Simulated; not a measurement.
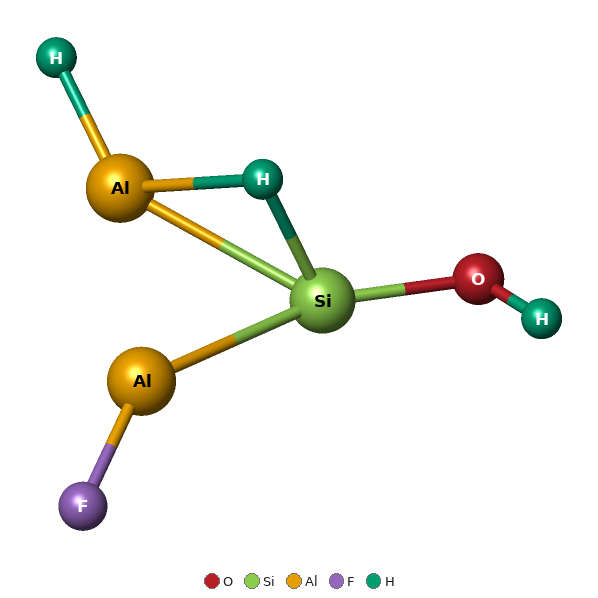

Sticks follow a distance rule. Harmonic vibrations computed with RKS PBE0-D4/def2-TZVP at a stationary point of the same level.

> Minimum or transition state?

A minimum: no imaginary frequency, and the lowest mode lies at 88 cm⁻¹.

> List the wavenumbers.

18 modes: 88, 125, 157, 207, 237, 298, 352, 404, 431, 460, 514, 763, 840, 904, 911, 1488, 1877, 3889 cm⁻¹.

Timing: the PBE0-D4/def2-TZVP vibrational analysis behind this (8 atoms in its input) took 3.1 min (wall time) on 2 threads of Arm Neoverse V1. The host was shared with other jobs. The program was a development build.
